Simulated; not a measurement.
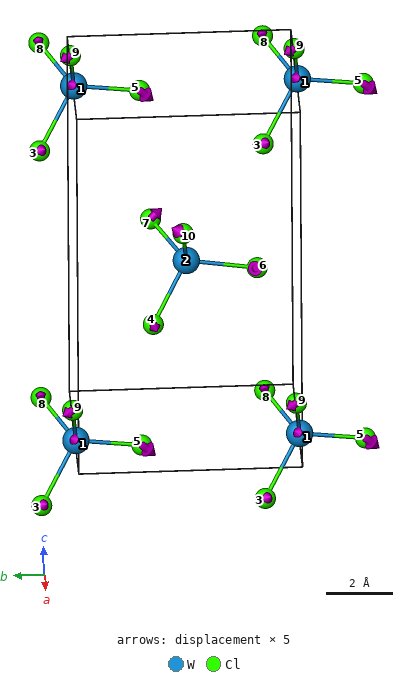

This is a relaxation of crystalline WCl4 (a generated structure, set up in P1) (coarse preliminary run). The starting structure is drawn; purple arrows show the displacements (the part carried along by the change of the cell is left out), magnified 5 times.

Style: ball-and-stick. Shown: the cell of the calculation, from a free direction.

These are results of DFT PBE, scalar-relativistic, plane waves, PAW, not measurements.

Input
```yaml
crystal:
  lattice:
    - [0.0527014052, -0.1094616603, -6.5327877817]
    - [3.4243958357, -5.9708410581, -0.1252882166]
    - [-10.2222795232, -5.9414493198, -0.0162826325]
  atoms:
    - { symbol: W, position: [0.5990413561, -0.0041127579, 0.0010529336] }
    - { symbol: W, position: [0.6028231118, 0.4976090368, 0.4995676657] }
    - { symbol: Cl, position: [0.7093011648, 0.1549803003, 0.8465850805] }
    - { symbol: Cl, position: [0.7173930005, 0.6514501076, 0.3492260885] }
    - { symbol: Cl, position: [0.7012570664, 0.7054699746, 1.0062032136] }
    - { symbol: Cl, position: [0.707151831, 0.1853671224, 0.4974915456] }
    - { symbol: Cl, position: [0.7154210058, 0.660669076, 0.6463663814] }
    - { symbol: Cl, position: [0.7002983605, 0.1545855803, 0.1491293235] }
    - { symbol: Cl, position: [0.2542871211, -0.0039575461, 0.005700976] }
    - { symbol: Cl, position: [0.2739390825, 0.4979391062, 0.4986767915] }
basis:
  ecutwfc: 420
kpoints:
  mp_grid: { grid: [4, 4, 2] }
hamiltonian:
  xc: pbe
scf:
  occupations: { method: gaussian, width: 0.2 }
  lower_state_search: "off"
output:
  forces: true
  stress: true
  eigenvalues: true
relax:
  adjacent_minimum: "off"
  f_tol: 0.025
  max_steps: 60
  cell: { stress_tol: 0.25 }
```

Run as
```bash
dft run input.yaml --threads 1 --pin off --max-ram 2560MiB --backend cpu --events-out ev --progress --plain --runs-dir out
```

**Atoms of which element are displaced furthest, and by how much?**

Chlorine: up to 0.13 Å, against 0.06 Å for tungsten.

**Describe the change and its energy.**

Over 2 accepted moves (3 points after the start) the energy falls by 43.0 meV per atom. The largest force component goes from 3.1 to 0.015 eV/Å. The pressure goes from 1.92 to 0.03 GPa. At 1 point the geometry stayed and the basis and grid were re-selected for the new cell (energy shift of less than 0.05 meV per atom at most each time). The atom that moves furthest relative to the cell is Cl5 (0.13 Å roughly along [3 −3 −1]). By element the largest moves are Cl 0.13 Å, W 0.06 Å. The volume changes by +1.6 %, with a 6.534 → 6.597 Å (+1.0 %), b 6.884 → 6.901 Å (+0.2 %), c 11.824 → 11.870 Å (+0.4 %), α 89.7° → 89.8°, γ 87.9° → 87.8°. Some distances before and after: W1–Cl5 2.085 → 2.240 Å, W2–Cl10 2.149 → 2.241 Å, W1–Cl8 2.186 → 2.241 Å, W2–Cl4 2.207 → 2.240 Å. Bond angles that change, for instance: Cl6–W2–Cl7 113.9° → 109.3°, Cl6–W2–Cl10 105.7° → 109.8°, Cl4–W2–Cl7 105.3° → 109.2°. The space group stays P1 (No. 1).

Cost: the PBE cell relaxation behind this (10 atoms in its input) took 2 min of wall time on one thread of Intel Xeon 6975P-C (Granite Rapids), with a peak memory of 0.81 GiB. The host was shared with other jobs. The program was a development build.
